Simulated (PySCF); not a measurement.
# Excited-state calculation, with input and output: C$_{5}$H$_{7}$F$_{3}$

C$_{5}$H$_{7}$F$_{3}$, SMILES C=CCCC(F)(F)F, computed with TDA PBE0/def2-SVPD, vertical, IEF-PCM tetrahydrofuran (non-equilibrium linear response), core orbitals frozen in the response (PySCF 2.14.0).

The geometry comes from this level: GFN2-xTB. It belongs to a series of runs on one base structure; here: solvent tetrahydrofuran; PBE0/def2-SVPD; 25 states, TDA; guess sap.

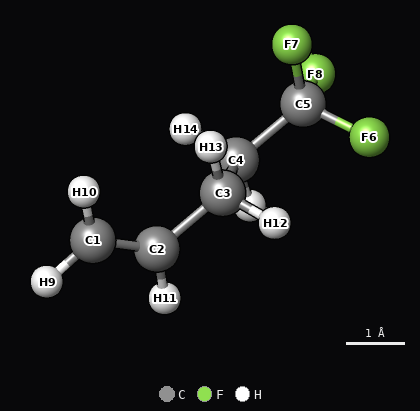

The input geometry (ball-and-stick view, seen at a tilt; atoms are numbered from 1 in the order of the input). Bond lengths as drawn: C–C 1.32 to 1.53 Å, C–F 1.34 Å and C–H 1.08 to 1.09 Å.

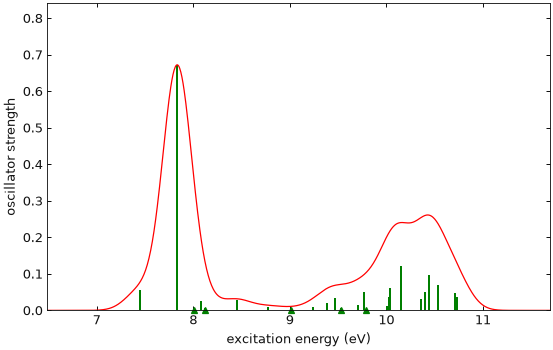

Computed excitations as sticks (degenerate states added up, dark ones marked on the axis), with a Gaussian envelope of 0.35 eV full width at half maximum, scaled to the tallest. Of the 25 states the lowest lies at 7.45 eV (f = 0.055); the strongest line is at 7.83 eV, or 158 nm (f = 0.672).

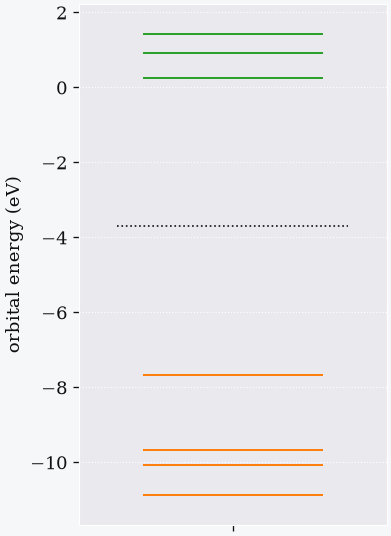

Orbital energies near the frontier; the dotted line parts filled from empty levels, and levels within 0.02 eV of each other stand side by side. Highest filled −7.67 eV, lowest empty 0.25 eV, 7.92 eV apart.

These pictures come from the run below.

**The input**
```
{"job": {"kind": "uv", "xc": "PBE0", "basis": "def2-SVPD", "solvent": "tetrahydrofuran", "nstates": 25, "ntriplets": 0, "tda": true, "scf": {"guess": "sap"}}, "charge": 0, "multiplicity": 1}
C     -2.616418    -0.082766    -0.244940
C     -1.566139    -0.380552     0.494654
C     -0.287188     0.398057     0.495958
C      0.876845    -0.486865     0.035665
C      2.182349     0.278204     0.041324
F      2.510627     0.727665     1.262589
F      2.156781     1.351152    -0.763859
F      3.211515    -0.480730    -0.371793
H     -3.517178    -0.670977    -0.219014
H     -2.621798     0.768229    -0.905869
H     -1.582018    -1.240623     1.150990
H     -0.081402     0.756582     1.508314
H     -0.373123     1.262340    -0.164725
H      0.706848    -0.845074    -0.981346
H      0.995886    -1.346653     0.697691
```

The first line tells a small driver script what to run in PySCF; the rest is the geometry in Å.

Command:
```bash
OMP_NUM_THREADS=1 python <driver script> task.json out
```

**Output**
```
final grid: 128456 points
cycle   1  E = -469.0594624098  dE =  1.803e+01  |g| = 6.996e+00  |ddm| = 1.477e+02
cycle   2  E = -338.0230536940  dE =  1.310e+02  |g| = 1.707e+01  |ddm| = 3.706e+02
cycle   3  E = -468.4209941823  dE = -1.304e+02  |g| = 7.956e+00  |ddm| = 3.391e+02
cycle   4  E = -492.0078848542  dE = -2.359e+01  |g| = 2.711e+00  |ddm| = 1.739e+01
cycle   5  E = -492.3600043720  dE = -3.521e-01  |g| = 2.522e+00  |ddm| = 5.030e+00
cycle   6  E = -493.4111943575  dE = -1.051e+00  |g| = 1.873e-01  |ddm| = 2.243e+00
cycle   7  E = -493.4154601827  dE = -4.266e-03  |g| = 1.161e-01  |ddm| = 4.823e-01
cycle   8  E = -493.4184799762  dE = -3.020e-03  |g| = 1.780e-02  |ddm| = 2.155e-01
cycle   9  E = -493.4185485696  dE = -6.859e-05  |g| = 8.166e-03  |ddm| = 3.748e-02
cycle  10  E = -493.4185635507  dE = -1.498e-05  |g| = 2.571e-03  |ddm| = 1.404e-02
cycle  11  E = -493.4185648211  dE = -1.270e-06  |g| = 1.074e-03  |ddm| = 4.215e-03
cycle  12  E = -493.4185650351  dE = -2.140e-07  |g| = 2.383e-04  |ddm| = 1.487e-03
cycle  13  E = -493.4185650450  dE = -9.872e-09  |g| = 1.071e-04  |ddm| = 4.839e-04
cycle  14  E = -493.4185650477  dE = -2.672e-09  |g| = 2.255e-05  |ddm| = 1.603e-04
cycle  15  E = -493.4185650477  dE = -8.345e-11  |g| = 5.724e-06  |ddm| = 3.014e-05
converged SCF energy = -493.4185650477

Static polarisability (au): isotropic 79.138, principal 68.270 72.842 96.301

Singlet excitations
state   eV       nm        f      main configurations
  1   7.4492    166.4   0.05463   H->L+1 0.76, H->L+2 0.21
  2   7.8315    158.3   0.67217   H->L 0.87
  3   8.0041    154.9   0.00435   H->L+3 0.44, H->L+2 0.27, H-1->L 0.18
  4   8.0812    153.4   0.02520   H->L+2 0.41, H-1->L 0.21, H->L+1 0.18
  5   8.1199    152.7   0.00539   H-1->L 0.57, H->L+3 0.36
  6   8.4493    146.7   0.02954   H->L+4 0.90
  7   8.7739    141.3   0.01056   H-2->L 0.92
  8   9.0162    137.5   0.00417   H->L+5 0.86
  9   9.2368    134.2   0.00882   H->L+6 0.85
 10   9.3863    132.1   0.02039   H->L+7 0.86
 11   9.4687    130.9   0.03260   H->L+8 0.88
 12   9.5295    130.1   0.00704   H-1->L+1 0.86, H-1->L+2 0.10
 13   9.7059    127.7   0.01517   H-3->L 0.67
 14   9.7720    126.9   0.04970   H->L+9 0.78
 15   9.7929    126.6   0.00083   H-2->L+1 0.92
 16  10.0051    123.9   0.01301   H->L+10 0.58, H-1->L+2 0.16
 17  10.0227    123.7   0.03749   H-1->L+2 0.64, H->L+10 0.16
 18  10.0385    123.5   0.06019   H-4->L 0.59, H-1->L+3 0.14
 19  10.1521    122.1   0.12270   H-1->L+3 0.77, H-4->L 0.09
 20  10.3632    119.6   0.03032   H->L+11 0.68, H->L+12 0.10
 21  10.4038    119.2   0.05103   H-1->L+4 0.41, H-2->L+2 0.31, H-2->L+3 0.17
 22  10.4379    118.8   0.09633   H-1->L+4 0.47, H-2->L+2 0.26, H-2->L+3 0.16
 23  10.5335    117.7   0.06946   H-2->L+3 0.62, H-2->L+2 0.33
 24  10.7073    115.8   0.04662   H-3->L+1 0.40, H-2->L+4 0.22
 25  10.7326    115.5   0.03676   H-2->L+4 0.45, H-3->L+1 0.26, H->L+12 0.15
```

**Key numbers**

```json
{"quantity": "outcome", "value": "converged"}
{"quantity": "total energy", "value": "−493.418565 hartree"}
{"quantity": "HOMO", "value": "−7.67 eV"}
{"quantity": "LUMO", "value": "0.25 eV"}
{"quantity": "dipole moment", "value": "2.66 D"}
{"quantity": "mean polarisability", "value": "79.14 a.u."}
{"quantity": "lowest excitation", "value": "7.45 eV"}
{"quantity": "hardware", "value": "1 CPU thread, shared host"}
{"quantity": "wall time", "value": "52 s"}
{"quantity": "peak memory", "value": "0.9 GiB"}
```

Settings noted for this run: solvent tetrahydrofuran; PBE0/def2-SVPD; 25 states, TDA; guess sap.

Hardware: one thread of Intel Xeon Platinum 8488C. The machine was shared with other jobs.
